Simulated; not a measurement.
The electronic bands computed for SiC wire along [111], 24 atoms a period, H-terminated.

Computed with an electronic-structure code: DFT PBE, plane waves, PAW; relaxation at a fixed period. Settings: stretch 0.96, cutoff 420 eV, 1×1×9 k-mesh, Fermi-Dirac occupations, smearing width 0.05 eV, PAW set soft 2. Values taken over the cell's volume include its vacuum. The program's warnings: stress SCF threshold loose.

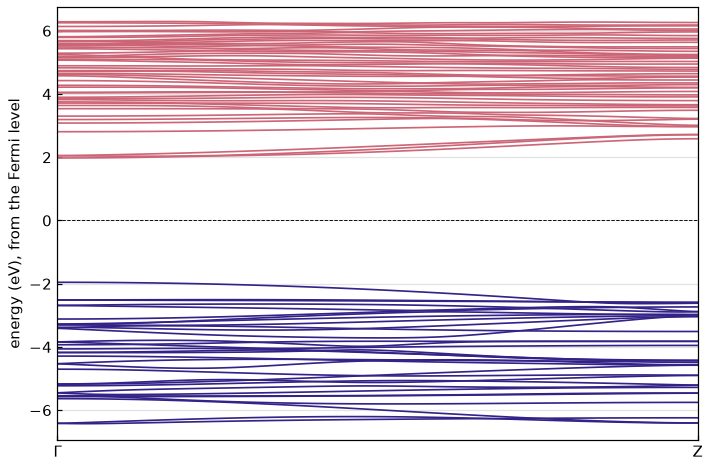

Electronic bands along the path; lines of filled and empty bands in two colours.

Question: Read off the main features.

The path shows a direct gap of 3.93 eV (valence top at Γ, conduction bottom at Γ). The 120 valence electrons fill 60 bands exactly, which allows a gap.

Measured cost: 10 min on 4 threads of Arm Neoverse V1, shared host (relaxation of atoms and bands, PBE, SiH2C, 48 atoms, k-mesh 1×1×9, cutoff 420 eV).

[Hosts, paths, dates, database ids (printed as entryN), source tags and the programs' standing remarks are cut or masked in the printed files.]
